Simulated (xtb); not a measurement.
# BSiH4ClO (SMILES [SiH3]OBCl): a chain of runs

Aim: a geometry optimisation (GFN0-xTB), then vibrational wavenumbers of BSiH4ClO. 

The results are computed with xtb 6.7.1.

5 further runs of the same task are left out: 1 that didn't finish, 4 set aside as unsound or not needed.

## Step 1: The structure to begin with

BSiH4ClO: 8 atoms, total charge 0, spin state singlet. As SMILES, `[SiH3]OBCl`. Geometry: a rough force-field guess. This is one conformer, not always the lowest. The run starts from this shape.

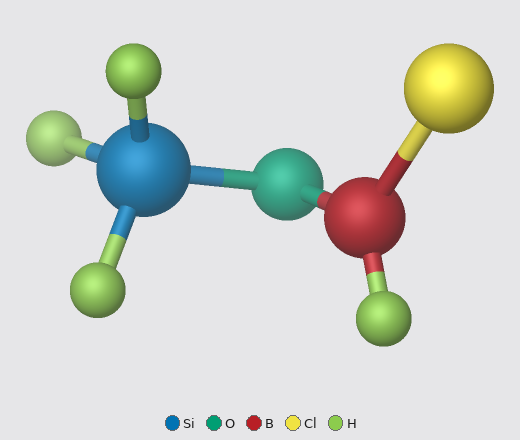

Viewed from a chosen angle; silicon blue, oxygen teal, boron red, chlorine yellow, hydrogen green.

## Step 2: A geometry optimisation at GFN0-xTB (run 1)

Contents of .CHRG:

```
0
```

Contents of .UHF:

```
0
```

Contents of coord:

```
$coord
     -0.511359889324      1.874041397791     -0.600932907631  si
     -1.000043065152     -1.182968554016     -1.386870002863  o
      0.217885422169     -2.591948352537      0.591106331783  b
      3.713878752727     -3.636399981617      0.183303434089  cl
     -1.844750642860      3.511111139555     -2.584389448038  h
     -1.761224748151      2.530343280874      1.845128588085  h
      2.153153946399      2.609333832883     -0.557658179377  h
     -0.793495999730     -3.221416124650      2.405054438811  h
$end
```

Launch:

```bash
$ xtb --dipole -o vtight --gfn 0 -P 1 -- coord > coord.out
```

The log of the run:

```text
* xtb version 6.7.1
   ID    Z sym.   atoms
    1   14 si     1
    2    8 o      2
    3    5 b      3
    4   17 cl     4
    5    1 h      5-8

           -------------------------------------------------
          |                Calculation Setup                |
           -------------------------------------------------

          program call               : xtb --dipole -o vtight --gfn 0 -P 1 -- coord
          coordinate file            : coord
          omp threads                :                     1

molecular fragmentation (1/2 indicates fragments):
11111122
# atoms in fragment 1/2:     6     2
 fragment masses (1/2) :       92.36        2.02
CMA distance (Bohr)    :   1.602
constraining FC (au)   :  0.0500

           -------------------------------------------------
          |                 G F N 0 - x T B                 |
           -------------------------------------------------

      * Hamiltonian:
        H0-scaling (s, p, d)           2.000000    2.486800    2.270000
        zeta-weighting                 1.000000
      * Dispersion:
        s8                             2.850000
        a1                             0.800000
        a2                             4.600000
        s9                             0.000000
      * Repulsion:
        kExp                           1.500000
        rExp                           1.000000
      * Coulomb:
        alpha                          0.000000
        third order                    atomic
        anisotropic                    false
      * Polar bond correction:
        rad-shift                      0.053700
        strength                      -0.012900
        en-exp                         3.484700
        en-scale                       0.509700

          ...................................................
          :                      SETUP                      :
          :.................................................:
          :  # basis functions                  36          :
          :  # atomic orbitals                  34          :
          :  # shells                           18          :
          :  # electrons                        24          :
          :  electronic temp.          300.0000000     K    :
          :  accuracy                    1.0000000          :
          :  -> integral cutoff          0.2500000E+02      :
          :  -> integral neglect         0.1000000E-07      :
          ...................................................
  Checking positiv definite overlap ...  done.

         #    Occupation            Energy/Eh            Energy/eV
      -------------------------------------------------------------
         1        2.0000           -0.9708640             -26.4186
       ...           ...                  ...                  ...
         6        2.0000           -0.4809578             -13.0875
         7        2.0000           -0.4738584             -12.8943
         8        2.0000           -0.4701035             -12.7922
[... 8 lines of this table left out ...]
        17                         -0.1761910              -4.7944
       ...                                ...                  ...
        34                          0.8331781              22.6719
      -------------------------------------------------------------
                  HL-Gap            0.1740970 Eh            4.7374 eV
             Fermi-level            0.0000000 Eh            0.0000 eV

 EHT (total)                   0 d,  0 h,  0 min,  0.003 sec
 EHT setup                      ...        0 min,  0.000 sec (  2.682%)
 Coordination number            ...        0 min,  0.000 sec (  1.622%)
 EEQ model density              ...        0 min,  0.000 sec (  1.160%)
 D4 Dispersion                  ...        0 min,  0.000 sec (  4.345%)
 Integral evaluation            ...        0 min,  0.001 sec ( 28.323%)
 Cholesky factorization         ...        0 min,  0.000 sec (  2.241%)
 Zeroth order Hamiltonian       ...        0 min,  0.000 sec ( 12.844%)
 Gradient calculation           ...        0 min,  0.001 sec ( 42.362%)

         :::::::::::::::::::::::::::::::::::::::::::::::::::::
         ::                     SUMMARY                     ::
         :::::::::::::::::::::::::::::::::::::::::::::::::::::
         :: total energy             -12.994048681235 Eh    ::
         :: gradient norm              0.087499587873 Eh/a0 ::
         :: HOMO-LUMO gap              4.737421860488 eV    ::
         ::.................................................::
         :: H0 energy                -12.974073754924 Eh    ::
         :: repulsion energy           0.062415878535 Eh    ::
         :: electrostat energy        -0.068363741874 Eh    ::
         :: -> Gsolv                   0.000000000000 Eh    ::
         ::    -> Gsasa                0.000000000000 Eh    ::
         ::    -> Gshift               0.000000000000 Eh    ::
         :: dispersion energy         -0.001837032138 Eh    ::
         :: short-range corr.         -0.012190030834 Eh    ::
         :: add. restraining           0.000000000000 Eh    ::
         :: total charge              -0.000000000000 e     ::
         :::::::::::::::::::::::::::::::::::::::::::::::::::::

[... 26 lines left out ...]
          :   energy convergence         0.1000000E-06 Eh   :
[... 30 lines left out ...]
 * total energy  :   -13.0084766 Eh     change       -0.1442792E-01 Eh
[... 26 lines left out ...]
 * total energy  :   -13.0274743 Eh     change       -0.3641674E-02 Eh
[... 26 lines left out ...]
 * total energy  :   -13.0318919 Eh     change       -0.1184702E-02 Eh
[... 26 lines left out ...]
 * total energy  :   -13.0332530 Eh     change       -0.2186693E-03 Eh
[... 26 lines left out ...]
 * total energy  :   -13.0334294 Eh     change       -0.1283555E-04 Eh
[... 26 lines left out ...]
 * total energy  :   -13.0335130 Eh     change       -0.3025420E-04 Eh
[... 26 lines left out ...]
 * total energy  :   -13.0335729 Eh     change       -0.2821922E-05 Eh
[... 37 lines left out ...]
 * total energy  :   -13.0335826 Eh     change       -0.4658416E-04 Eh
[... 26 lines left out ...]
 * total energy  :   -13.0335925 Eh     change       -0.1543157E-05 Eh
[... 26 lines left out ...]
 * total energy  :   -13.0335972 Eh     change       -0.1571817E-05 Eh
[... 26 lines left out ...]
 * total energy  :   -13.0336027 Eh     change       -0.2202586E-05 Eh
[... 26 lines left out ...]
 * total energy  :   -13.0336148 Eh     change       -0.5003970E-05 Eh
[... 26 lines left out ...]
 * total energy  :   -13.0336296 Eh     change       -0.4550229E-05 Eh
[... 26 lines left out ...]
 * total energy  :   -13.0336416 Eh     change       -0.3800254E-05 Eh
[... 37 lines left out ...]
 * total energy  :   -13.0336507 Eh     change       -0.1397414E-05 Eh
[... 26 lines left out ...]
 * total energy  :   -13.0336600 Eh     change       -0.3686934E-05 Eh
[... 26 lines left out ...]
 * total energy  :   -13.0336704 Eh     change       -0.3174654E-05 Eh
[... 26 lines left out ...]
 * total energy  :   -13.0336772 Eh     change       -0.1819963E-05 Eh
[... 26 lines left out ...]
 * total energy  :   -13.0336817 Eh     change       -0.1575332E-05 Eh
[... 26 lines left out ...]
 * total energy  :   -13.0336904 Eh     change       -0.3893387E-05 Eh
[... 26 lines left out ...]
 * total energy  :   -13.0337062 Eh     change       -0.5314433E-05 Eh
[... 26 lines left out ...]
 * total energy  :   -13.0337171 Eh     change       -0.3055681E-05 Eh
[... 37 lines left out ...]
 * total energy  :   -13.0337323 Eh     change       -0.3070003E-05 Eh
[... 26 lines left out ...]
 * total energy  :   -13.0337361 Eh     change       -0.4515138E-05 Eh
[... 26 lines left out ...]
 * total energy  :   -13.0337466 Eh     change       -0.4601937E-05 Eh
[... 26 lines left out ...]
 * total energy  :   -13.0337515 Eh     change       -0.7571276E-06 Eh
[... 26 lines left out ...]
 * total energy  :   -13.0337530 Eh     change       -0.3207995E-06 Eh
[... 26 lines left out ...]
 * total energy  :   -13.0337538 Eh     change       -0.3694935E-06 Eh
[... 26 lines left out ...]
 * total energy  :   -13.0337550 Eh     change       -0.2957129E-06 Eh
[... 26 lines left out ...]
 * total energy  :   -13.0337556 Eh     change       -0.1740101E-06 Eh
[... 26 lines left out ...]
 * total energy  :   -13.0337561 Eh     change       -0.1738010E-06 Eh
[... 33 lines left out ...]
   *** GEOMETRY OPTIMIZATION CONVERGED AFTER 94 ITERATIONS ***
[... 54 lines left out ...]
          |                Final Singlepoint                |
[... 31 lines left out ...]
 EHT (total)                   0 d,  0 h,  0 min,  0.003 sec
 EHT setup                      ...        0 min,  0.000 sec (  4.122%)
 Coordination number            ...        0 min,  0.000 sec (  0.578%)
 EEQ model density              ...        0 min,  0.000 sec (  0.881%)
 D4 Dispersion                  ...        0 min,  0.000 sec (  2.549%)
 Integral evaluation            ...        0 min,  0.001 sec ( 31.284%)
 Cholesky factorization         ...        0 min,  0.000 sec (  0.799%)
 Zeroth order Hamiltonian       ...        0 min,  0.000 sec (  9.775%)
 Gradient calculation           ...        0 min,  0.001 sec ( 46.642%)

         :::::::::::::::::::::::::::::::::::::::::::::::::::::
         ::                     SUMMARY                     ::
         :::::::::::::::::::::::::::::::::::::::::::::::::::::
         :: total energy             -13.033756342926 Eh    ::
         :: gradient norm              0.000104120336 Eh/a0 ::
         :: HOMO-LUMO gap              5.361307316261 eV    ::
         ::.................................................::
         :: H0 energy                -13.043291859582 Eh    ::
         :: repulsion energy           0.093873230462 Eh    ::
         :: electrostat energy        -0.075427745305 Eh    ::
         :: -> Gsolv                   0.000000000000 Eh    ::
         ::    -> Gsasa                0.000000000000 Eh    ::
         ::    -> Gshift               0.000000000000 Eh    ::
         :: dispersion energy         -0.001812304294 Eh    ::
         :: short-range corr.         -0.007097664208 Eh    ::
         :: add. restraining           0.000000000000 Eh    ::
         :: total charge              -0.000000000000 e     ::
         :::::::::::::::::::::::::::::::::::::::::::::::::::::

           -------------------------------------------------
          |                Property Printout                |
           -------------------------------------------------

    * Orbital Energies and Occupations

         #    Occupation            Energy/Eh            Energy/eV
      -------------------------------------------------------------
         1        2.0000           -0.9710900             -26.4247
         2        2.0000           -0.6826366             -18.5755
         3        2.0000           -0.6014648             -16.3667
[... 19 lines of this table left out ...]
        23                         -0.0647001              -1.7606
       ...                                ...                  ...
        34                          0.7515502              20.4507
      -------------------------------------------------------------
                  HL-Gap            0.1970244 Eh            5.3613 eV
             Fermi-level            0.0000000 Eh            0.0000 eV

     #   Z          covCN         q      C6AA      α(0)
     1  14 si       3.548     0.610   135.225    21.619
     2   8 o        1.563    -0.473    22.229     6.373
     3   5 b        2.564     0.106    34.594     9.747
[... 4 lines of this table left out ...]
     8   1 h        0.930     0.122     1.599     1.977

 Mol. C6AA /au·bohr⁶  :       1575.722714
 Mol. C8AA /au·bohr⁸  :      60997.905041
 Mol. α(0) /au        :         65.059711

Wiberg/Mayer (AO) data.
largest (>0.10) Wiberg bond orders for each atom

 ---------------------------------------------------------------------------
     #   Z sym  total        # sym  WBO       # sym  WBO       # sym  WBO
 ---------------------------------------------------------------------------
     1  14 si   4.010 --     2 o    1.255     7 h    0.893     5 h    0.892
                             6 h    0.892
     2   8 o    2.473 --     1 si   1.255     3 b    1.138
     3   5 b    2.938 --     2 o    1.138     8 h    0.874     4 cl   0.869
     4  17 cl   0.934 --     3 b    0.869
     5   1 h    0.907 --     1 si   0.892
     6   1 h    0.907 --     1 si   0.892
     7   1 h    0.907 --     1 si   0.893
     8   1 h    0.908 --     3 b    0.874
 ---------------------------------------------------------------------------

Topologies differ in total number of bonds
Writing topology from bond orders to xtbtopo.mol

 dipole moment from electron density (au)
     X       Y       Z
  -0.4944   0.0308   0.2760  total (Debye):    1.441

           -------------------------------------------------
          |                Geometry Summary                 |
           -------------------------------------------------

      molecular mass/u    :       94.3806323
   center of mass at/Å    :        0.5390116      -0.6418924      -0.1062378
  moments of inertia/u·Å² :        0.2980809E+02   0.2701435E+03   0.2942015E+03
rotational constants/cm⁻¹ :        0.5655388E+00   0.6240251E-01   0.5729962E-01

 * 7 selected distances

     #   Z          #   Z                                           value/Å
     1  14 si       2   8 o                                       1.5746676
     2   8 o        3   5 b                                       1.3231093
     3   5 b        4  17 cl                                      1.7530240 (max)
     1  14 si       5   1 h                                       1.4644504
     1  14 si       6   1 h                                       1.4650380
     1  14 si       7   1 h                                       1.4647325
     3   5 b        8   1 h                                       1.1926395 (min)

 * 5 distinct bonds (by element types)

   Z      Z             #   av. dist./Å        max./Å        min./Å
   1 H    5 B           1     1.1926395     1.1926395     1.1926395
   5 B    8 O           1     1.3231093     1.3231093     1.3231093
   1 H   14 Si          3     1.4647403     1.4650380     1.4644504
   8 O   14 Si          1     1.5746676     1.5746676     1.5746676
   5 B   17 Cl          1     1.7530240     1.7530240     1.7530240

optimized geometry written to: xtbopt.coord

           -------------------------------------------------
          | TOTAL ENERGY              -13.033756342926 Eh   |
          | GRADIENT NORM               0.000104120336 Eh/α |
          | HOMO-LUMO GAP               5.361307316261 eV   |
           -------------------------------------------------

------------------------------------------------------------------------
------------------------------------------------------------------------
 total:
 * wall-time:     0 d,  0 h,  0 min,  0.303 sec
 *  cpu-time:     0 d,  0 h,  0 min,  0.303 sec
 * ratio c/w:     0.999 speedup
 SCF:
 * wall-time:     0 d,  0 h,  0 min,  0.004 sec
 *  cpu-time:     0 d,  0 h,  0 min,  0.004 sec
 * ratio c/w:     0.999 speedup
 ANC optimizer:
 * wall-time:     0 d,  0 h,  0 min,  0.284 sec
 *  cpu-time:     0 d,  0 h,  0 min,  0.284 sec
 * ratio c/w:     0.999 speedup
```

Standard error:

```text
normal termination of xtb
```

Wall time 0.34 s (1 thread of AMD EPYC 7R43 (Zen 3), shared host).

Step by step:

```csv
step,energy from the first frame kept (eV)
0,0.0000
4,-0.9096
8,-1.0538
12,-1.0713
16,-1.0739
20,-1.0758
24,-1.0760
28,-1.0762
32,-1.0764
36,-1.0769
40,-1.0774
44,-1.0777
48,-1.0781
52,-1.0783
56,-1.0785
60,-1.0790
64,-1.0794
68,-1.0791
72,-1.0801
76,-1.0804
80,-1.0804
84,-1.0805
88,-1.0805
92,-1.0805
93,-1.0805
```

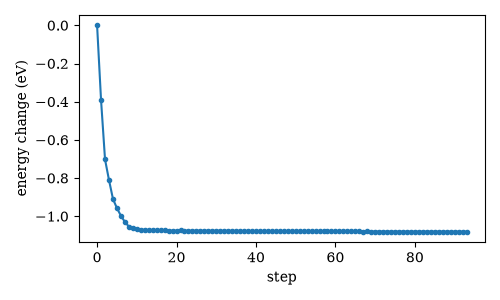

Energy along the run.

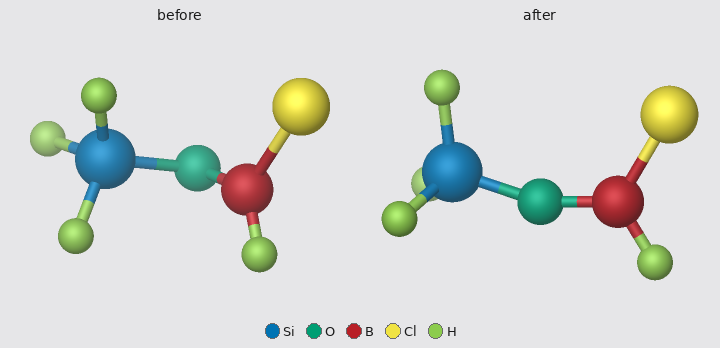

Before and after, at one scale.

After the run. Bond lengths: Si1–O2 1.575 Å, O2–B3 1.323 Å, B3–Cl4 1.753 Å, Si1–H5 1.464 Å, Si1–H6 1.465 Å, Si1–H7 1.465 Å, B3–H8 1.193 Å. Angles: Si1–O2–B3 161.3°, O2–B3–Cl4 122.0°, O2–Si1–H5 109.1°, O2–Si1–H6 109.0°, O2–Si1–H7 112.9°, O2–B3–H8 120.2°, Cl4–B3–H8 117.7°, H5–Si1–H6 109.2°, H5–Si1–H7 108.3°, H6–Si1–H7 108.3°.

## Step 3: The harmonic vibrations at GFN0-xTB (run 2)

Contents of coord:

```
$coord
     -0.512323649647      2.262682472582     -0.447090303825  si
     -0.400300684979     -0.585531639715      0.407198185334  o
      0.398410958855     -2.933894294788      0.721554126166  b
      3.249440763078     -4.009394124096     -0.578123913307  cl
     -2.679272596756      2.617610833309     -2.131422095965  h
     -0.824166254733      3.863412780969      1.790118660597  h
      1.770862351387      3.076190671972     -1.783788078079  h
     -0.828626008387     -4.398961164688      1.916295673938  h
$end
```

Launch:

```bash
$ xtb coord --hess --dipole --chrg 0 --uhf 0 --gfn 0 | tee out.txt
```

The log of the run (excerpt; [...] marks lines left out):

```text
* xtb version 6.7.1
[...]
          :  # basis functions                  36          :
[...]
          :  # electrons                        24          :
[...]
 Zeroth order Hamiltonian       ...        0 min,  0.000 sec ( 10.799%)
[...]
         ::                     SUMMARY                     ::
         :::::::::::::::::::::::::::::::::::::::::::::::::::::
         :: total energy             -13.033756343438 Eh    ::
         :: gradient norm              0.000104971890 Eh/a0 ::
         :: HOMO-LUMO gap              5.361304429387 eV    ::
         ::.................................................::
         :: H0 energy                -13.043292126437 Eh    ::
         :: repulsion energy           0.093873616248 Eh    ::
         :: electrostat energy        -0.075427883439 Eh    ::
         :: -> Gsolv                   0.000000000000 Eh    ::
         ::    -> Gsasa                0.000000000000 Eh    ::
         ::    -> Gshift               0.000000000000 Eh    ::
         :: dispersion energy         -0.001812304555 Eh    ::
         :: short-range corr.         -0.007097645255 Eh    ::
         :: add. restraining           0.000000000000 Eh    ::
         :: total charge               0.000000000000 e     ::
         :::::::::::::::::::::::::::::::::::::::::::::::::::::
[...]
        12        2.0000           -0.4290477             -11.6750 (HOMO)
        13                         -0.2320234              -6.3137 (LUMO)
[...]
     #   Z          covCN         q      C6AA      α(0)
     1  14 si       3.548     0.610   135.225    21.619
     2   8 o        1.563    -0.473    22.229     6.373
     3   5 b        2.564     0.106    34.594     9.747
     4  17 cl       0.826    -0.177   102.615    15.484
     5   1 h        0.918    -0.064     4.450     3.299
     6   1 h        0.918    -0.064     4.461     3.303
     7   1 h        0.918    -0.059     4.334     3.256
     8   1 h        0.930     0.122     1.599     1.977
[...]
          | TOTAL ENERGY              -13.033756343438 Eh   |
          | TOTAL ENTHALPY            -12.988929498151 Eh   |
          | TOTAL FREE ENERGY         -13.027405726194 Eh   |
          | GRADIENT NORM               0.000104971890 Eh/α |
[...]
```

Standard error:

```text
normal termination of xtb
```

It also wrote vibspectrum:

```text
$vibrational spectrum
#  mode     symmetry     wave number   IR intensity    selection rules
#                         cm**(-1)      (km*mol⁻¹)        IR
     1                      -0.00         0.00000          -
     2                      -0.00         0.00000          -
     3                      -0.00         0.00000          -
     4                       0.00         0.00000          -
     5                       0.00         0.00000          -
     6                       0.00         0.00000          -
     7        a             44.38         0.31610         YES
     8        a             64.69         4.69899         YES
     9        a            149.66        21.97157         YES
    10        a            336.95         3.10185         YES
    11        a            521.02         0.59704         YES
    12        a            524.33         0.55204         YES
    13        a            596.28         1.10857         YES
    14        a            662.31         3.31857         YES
    15        a            666.05         0.63709         YES
    16        a            780.50        17.57145         YES
    17        a            807.51         4.37983         YES
    18        a            826.67         3.88911         YES
    19        a           1012.80         3.44517         YES
    20        a           1092.81         1.80484         YES
    21        a           2013.28        35.30959         YES
    22        a           2021.65        37.84520         YES
    23        a           2070.08        76.46329         YES
    24        a           2160.43         2.71226         YES
$end
```

It took 0.29 s on 1 thread of AMD EPYC 7R43 (Zen 3), shared host.

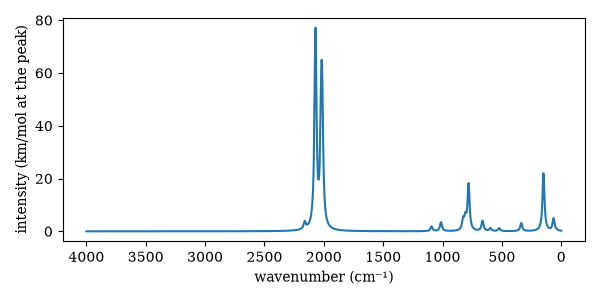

Harmonic infrared spectrum, unscaled, lines broadened by 10 cm⁻¹.

(Continued in part 2 of 2.)
